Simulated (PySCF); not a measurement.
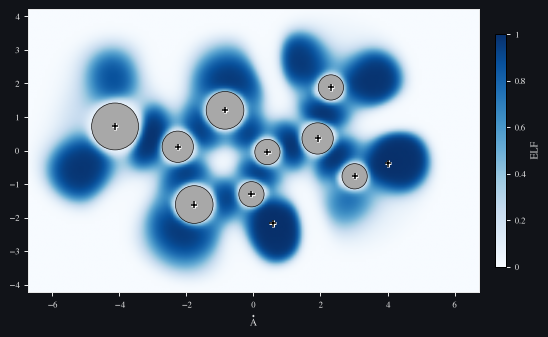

The electron localisation function on a plane through atoms (crosses mark nuclei in the plane; grey discs cover the cores).

Method: PySCF, PBE0/pcSseg-1, SCF density, gas phase, non-relativistic.

Candidates:
A. C2H13AlN2Si2
B. C4H10B2S2Si (SMILES CB(C)C1=CSB([SiH3])S1)
C. C5H12OSi2 (SMILES CCO[C@H]1C=C[SiH2][SiH2]1)

**Which candidate gave the map?**

Candidate B: C4H10B2S2Si on the plane of atoms C1, B2 and C4, which holds C, B, S, Si and H. C–C (1.35 Å): the ELF peaks at about 0.95 between the atoms, as expected for a covalent bond. C–B (1.55 Å): the ELF peaks at about 1 between the atoms, as expected for a covalent bond.

Timing: 3 timed runs behind this (PBE0/pcSseg-1 NMR shielding; inputs of 19 to 20 atoms) took 55 to 68 s of wall time each, on one thread of Arm Neoverse V1. The hosts were shared with other jobs, which can slow a run.
